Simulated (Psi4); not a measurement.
**AlNH3: single-point calculation (part 1 of 2)**

The run: single-point calculation of AlNH3, multiplicity 2, SMILES [NH2][AlH]. Method and program: CCSD(T)/6-31G*, UHF (Psi4 1.11).

The geometry comes from this level: PBE0-D4/def2-TZVP.

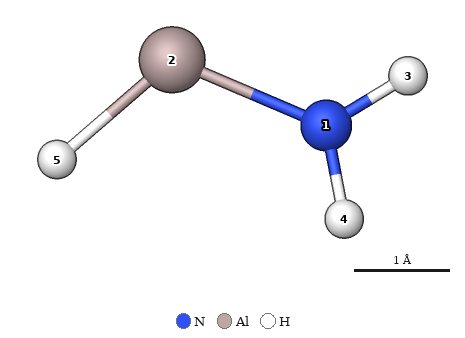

**Figure 1.** The structure (ball-and-stick view, seen on its broad side; atoms are numbered from 1 in the order of the input). Sticks mark near contacts. Bond lengths as drawn: Al–H 1.60 Å, Al–N 1.77 Å and H–N 1.01 Å.

Input file (calc.py)
```python
import psi4

psi4.set_memory('1600 MB')
psi4.set_num_threads(1)
psi4.set_output_file('output.dat', False)

mol = psi4.geometry("""
0 2
N     -0.116600    -0.660800     0.175100
Al     0.836600     0.833900     0.120800
H      0.148500    -1.505300     0.655500
H     -1.010300    -0.782800    -0.277400
H      0.191800     2.041400    -0.715400
symmetry c1
""")

psi4.set_options({
    'basis': '6-31G*',
    'reference': 'uhf',
    'scf_type': 'pk',
    'num_frozen_docc': 6,
    'basis_guess': True,
})

energy_value, wavefunction = psi4.energy('ccsd(t)', return_wfn=True)
print(f'ccsd(t) energy: {energy_value:.10f} Eh')
```

Command:
```bash
python calc.py
```

The program's output
```
Psi4 1.11 release

  //>>>>>>>>>>>>>>>>>>>>>>>>>>>>>>>>>>>//
  //       Guess SCF, 3-21g Basis      //
  //<<<<<<<<<<<<<<<<<<<<<<<<<<<<<<<<<<<//

   => Loading Basis Set <=

    Name: 3-21G
    Role: ORBITAL
    Keyword: BASIS

         ---------------------------------------------------------
                           SCF Castup computation
         ---------------------------------------------------------
                                   SCF
                              UHF Reference
                        1 Threads,   1525 MiB Core
         ---------------------------------------------------------

  ==> Geometry <==

    Molecular point group: c1
    Full point group: C1

    Geometry (in Angstrom), charge = 0, multiplicity = 2:

       Center              X                  Y                   Z               Mass
    ------------   -----------------  -----------------  -----------------  -----------------
         N           -0.577077949043    -0.956155784408     0.053045872717    14.003074004430
         AL           0.376122050957     0.538544215592    -0.001254127283    26.981538530000
         H           -0.311977949043    -1.800655784408     0.533445872717     1.007825032230
         H           -1.470777949043    -1.078155784408    -0.399454127283     1.007825032230
         H           -0.268677949043     1.746044215592    -0.837454127283     1.007825032230

  Running in c1 symmetry.

  Rotational constants: A =      5.08033  B =      0.45751  C =      0.41972 [cm^-1]
  Rotational constants: A = 152304.41913  B =  13715.89504  C =  12582.74593 [MHz]
  Nuclear repulsion =   46.235092034097001

  Charge       = 0
  Multiplicity = 2
  Electrons    = 23
  Nalpha       = 12
  Nbeta        = 11

  ==> Algorithm <==

  SCF Algorithm Type is PK.
  DIIS enabled.
  MOM disabled.
  Fractional occupation disabled.
  Guess Type is SAD.
  Energy threshold   = 1.00e-08
  Density threshold  = 1.00e-08
  Integral threshold = 1.00e-12

  ==> Primary Basis <==

  Basis Set: 3-21G
    Blend: 3-21G
    Number of shells: 18
    Number of basis functions: 28
    Number of Cartesian functions: 28
    Spherical Harmonics?: false
    Max angular momentum: 1

  ==> Integral Setup <==

  Using in-core PK algorithm.
   Calculation information:
      Number of atoms:                   5
      Number of AO shells:              18
      Number of primitives:             33
      Number of atomic orbitals:        28
      Number of basis functions:        28

      Integral cutoff                 1.00e-12
      Number of threads:                 1

  Performing in-core PK
  Using 165242 doubles for integral storage.
  We computed 14402 shell quartets total.
  Whereas there are 14706 unique shell quartets.

  ==> DiskJK: Disk-Based J/K Matrices <==

    J tasked:                  Yes
    K tasked:                  Yes
    wK tasked:                  No
    Memory [MiB]:             1144
    Schwarz Cutoff:          1E-12

  Minimum eigenvalue in the overlap matrix is 7.3225428158E-02.
  Reciprocal condition number of the overlap matrix is 1.9067783649E-02.
    Using symmetric orthogonalization.

  ==> Pre-Iterations <==

  SCF Guess: Superposition of Atomic Densities via on-the-fly atomic UHF (no occupation information).

   -------------------------
    Irrep   Nso     Nmo
   -------------------------
     A         28      28
   -------------------------
    Total      28      28
   -------------------------

  ==> Iterations <==

                        Total Energy        Delta E     RMS |[F,P]|

   @UHF iter SAD:  -295.65121425546971   -2.95651e+02   0.00000e+00
   @UHF iter   1:  -296.39740360537706   -7.46189e-01   1.43802e-02 ADIIS/DIIS
   @UHF iter   2:  -296.44872001289315   -5.13164e-02   8.55374e-03 ADIIS/DIIS
   @UHF iter   3:  -296.47187274501243   -2.31527e-02   8.74226e-04 ADIIS/DIIS
   @UHF iter   4:  -296.47238183421354   -5.09089e-04   1.59192e-04 ADIIS/DIIS
   @UHF iter   5:  -296.47241722244246   -3.53882e-05   7.03362e-05 DIIS
   @UHF iter   6:  -296.47242982526234   -1.26028e-05   3.39538e-05 DIIS
   @UHF iter   7:  -296.47243359109677   -3.76583e-06   9.60891e-06 DIIS
   @UHF iter   8:  -296.47243383841851   -2.47322e-07   2.95875e-06 DIIS
   @UHF iter   9:  -296.47243385763284   -1.92143e-08   1.25543e-06 DIIS
   @UHF iter  10:  -296.47243386201450   -4.38166e-09   4.53174e-07 DIIS
   @UHF iter  11:  -296.47243386264495   -6.30450e-10   1.44407e-07 DIIS
   @UHF iter  12:  -296.47243386270122   -5.62750e-11   4.65503e-08 DIIS
   @UHF iter  13:  -296.47243386270651   -5.28644e-12   1.27459e-08 DIIS
   @UHF iter  14:  -296.47243386270702   -5.11591e-13   3.45643e-09 DIIS
  Energy and wave function converged.

  ==> Post-Iterations <==

   @Spin Contamination Metric:   5.066197742E-03
   @S^2 Expected:                7.500000000E-01
   @S^2 Observed:                7.550661977E-01
   @S   Expected:                5.000000000E-01
   @S   Observed:                5.000000000E-01

    Orbital Energies [Eh]
    ---------------------

    Alpha Occupied:

       1A    -58.047672     2A    -15.436258     3A     -4.858034
       4A     -3.163606     5A     -3.158990     6A     -3.157482
       7A     -1.090411     8A     -0.625479     9A     -0.591482
      10A     -0.466086    11A     -0.378926    12A     -0.287935

    Alpha Virtual:

      13A      0.070513    14A      0.146438    15A      0.207016
      16A      0.296983    17A      0.331543    18A      0.350390
      19A      0.375815    20A      0.429729    21A      0.536378
      22A      1.253856    23A      1.300673    24A      1.385610
      25A      1.436953    26A      1.615900    27A      1.633403
      28A      2.533796

    Beta Occupied:

       1A    -58.043266     2A    -15.436195     3A     -4.849652
       4A     -3.155346     5A     -3.154754     6A     -3.149269
       7A     -1.090333     8A     -0.622246     9A     -0.568970
      10A     -0.429957    11A     -0.388605

    Beta Virtual:

      12A      0.048753    13A      0.097455    14A      0.168436
      15A      0.226190    16A      0.341818    17A      0.343841
      18A      0.356074    19A      0.396352    20A      0.460767
      21A      0.558563    22A      1.262215    23A      1.302544
      24A      1.408762    25A      1.431843    26A      1.621198
      27A      1.635754    28A      2.535331

    Final Occupation by Irrep:
              A
    DOCC [    11 ]
    SOCC [     1 ]
    NA   [    12 ]
    NB   [    11 ]

  @UHF Final Energy:  -296.47243386270702

   => Energetics <=

    Nuclear Repulsion Energy =             46.2350920340970006
    One-Electron Energy =                -503.2641001701003916
    Two-Electron Energy =                 160.5565742732963201
    Total Energy =                       -296.4724338627070210

  UHF NO Occupations:
  HONO-2 :   10  A 1.9989386
  HONO-1 :   11  A 1.9986172
  HONO-0 :   12  A 1.0000000
  LUNO+0 :   13  A 0.0013828
  LUNO+1 :   14  A 0.0010614
  LUNO+2 :   15  A 0.0000734
  LUNO+3 :   16  A 0.0000143

Computation Completed

  //>>>>>>>>>>>>>>>>>>>>>>>>>>>>>>>>>>>//
  //                SCF                //
  //<<<<<<<<<<<<<<<<<<<<<<<<<<<<<<<<<<<//

   => Loading Basis Set <=

    Name: 6-31G*
    Role: ORBITAL
    Keyword: BASIS

         ---------------------------------------------------------
                                   SCF
                              UHF Reference
                        1 Threads,   1525 MiB Core
         ---------------------------------------------------------

  ==> Geometry <==

    Molecular point group: c1
    Full point group: C1

    Geometry (in Angstrom), charge = 0, multiplicity = 2:

       Center              X                  Y                   Z               Mass
    ------------   -----------------  -----------------  -----------------  -----------------
         N           -0.577077949043    -0.956155784408     0.053045872717    14.003074004430
         AL           0.376122050957     0.538544215592    -0.001254127283    26.981538530000
         H           -0.311977949043    -1.800655784408     0.533445872717     1.007825032230
         H           -1.470777949043    -1.078155784408    -0.399454127283     1.007825032230
         H           -0.268677949043     1.746044215592    -0.837454127283     1.007825032230

  Running in c1 symmetry.

  Rotational constants: A =      5.08033  B =      0.45751  C =      0.41972 [cm^-1]
  Rotational constants: A = 152304.41913  B =  13715.89504  C =  12582.74593 [MHz]
  Nuclear repulsion =   46.235092034097001

  Charge       = 0
  Multiplicity = 2
  Electrons    = 23
  Nalpha       = 12
  Nbeta        = 11

  ==> Algorithm <==

  SCF Algorithm Type is PK.
  DIIS enabled.
  MOM disabled.
  Fractional occupation disabled.
  Guess Type is SAD.
  Energy threshold   = 1.00e-08
  Density threshold  = 1.00e-08
  Integral threshold = 1.00e-12

  ==> Primary Basis <==

  Basis Set: 6-31G*
    Blend: 6-31G*
    Number of shells: 20
    Number of basis functions: 40
    Number of Cartesian functions: 40
    Spherical Harmonics?: false
    Max angular momentum: 2

  Computing basis projection from 3-21G to 6-31G*

  ==> Integral Setup <==

  Using in-core PK algorithm.
   Calculation information:
      Number of atoms:                   5
      Number of AO shells:              20
      Number of primitives:             54
      Number of atomic orbitals:        40
      Number of basis functions:        40

      Integral cutoff                 1.00e-12
      Number of threads:                 1

  Performing in-core PK
  Using 673220 doubles for integral storage.
  We computed 21918 shell quartets total.
  Whereas there are 22155 unique shell quartets.

  ==> DiskJK: Disk-Based J/K Matrices <==

    J tasked:                  Yes
    K tasked:                  Yes
    wK tasked:                  No
    Memory [MiB]:             1144
    Schwarz Cutoff:          1E-12

  Minimum eigenvalue in the overlap matrix is 1.0451877368E-02.
  Reciprocal condition number of the overlap matrix is 1.8046874506E-03.
    Using symmetric orthogonalization.

  ==> Pre-Iterations <==

  SCF Guess: Orbitals guess was supplied from a previous computation.

   -------------------------
    Irrep   Nso     Nmo
   -------------------------
     A         40      40
   -------------------------
    Total      40      40
   -------------------------

  ==> Iterations <==

                        Total Energy        Delta E     RMS |[F,P]|

   @UHF iter   0:  -298.01316961814518   -2.98013e+02   3.15743e-02
   @UHF iter   1:  -298.08514276713970   -7.19731e-02   1.26835e-03 ADIIS/DIIS
   @UHF iter   2:  -298.08680706760123   -1.66430e-03   2.90106e-04 ADIIS/DIIS
   @UHF iter   3:  -298.08695877787670   -1.51710e-04   7.40338e-05 DIIS
   @UHF iter   4:  -298.08696845350323   -9.67563e-06   3.76633e-05 DIIS
   @UHF iter   5:  -298.08697090808698   -2.45458e-06   1.55904e-05 DIIS
   @UHF iter   6:  -298.08697204405655   -1.13597e-06   7.63400e-06 DIIS
   @UHF iter   7:  -298.08697239050878   -3.46452e-07   2.54561e-06 DIIS
   @UHF iter   8:  -298.08697242768983   -3.71811e-08   7.12145e-07 DIIS
   @UHF iter   9:  -298.08697243017696   -2.48713e-09   2.26813e-07 DIIS
   @UHF iter  10:  -298.08697243038330   -2.06342e-10   7.92198e-08 DIIS
   @UHF iter  11:  -298.08697243040899   -2.56932e-11   2.80148e-08 DIIS
   @UHF iter  12:  -298.08697243041286   -3.86535e-12   9.16664e-09 DIIS
  Energy and wave function converged.

  ==> Post-Iterations <==

   @Spin Contamination Metric:   4.415042952E-03
   @S^2 Expected:                7.500000000E-01
   @S^2 Observed:                7.544150430E-01
   @S   Expected:                5.000000000E-01
   @S   Observed:                5.000000000E-01

    Orbital Energies [Eh]
    ---------------------

    Alpha Occupied:

       1A    -58.459956     2A    -15.528328     3A     -4.885001
       4A     -3.200139     5A     -3.196652     6A     -3.194234
       7A     -1.101118     8A     -0.635362     9A     -0.594763
      10A     -0.470110    11A     -0.389188    12A     -0.294614

    Alpha Virtual:

      13A      0.062867    14A      0.120399    15A      0.177182
      16A      0.231870    17A      0.291138    18A      0.303437
      19A      0.324908    20A      0.381523    21A      0.467578
      22A      0.639893    23A      0.649580    24A      0.720086
      25A      0.772004    26A      0.920868    27A      1.035022
      28A      1.109205    29A      1.192743    30A      1.229064
      31A      1.278740    32A      1.310297    33A      1.384711
      34A      1.998772    35A      2.169039    36A      2.348253
      37A      2.504448    38A      2.626410    39A      2.757849
      40A      4.084848

    Beta Occupied:

       1A    -58.455589     2A    -15.527518     3A     -4.876671
       4A     -3.193175     5A     -3.191642     6A     -3.186061
       7A     -1.099037     8A     -0.632200     9A     -0.574271
      10A     -0.436725    11A     -0.394109

    Beta Virtual:
```

The Psi4 run behind this (5 atoms in its input) took 3.9 s (wall time) on one thread of Intel Xeon Platinum 8375C (Ice Lake). The host was shared with other jobs.
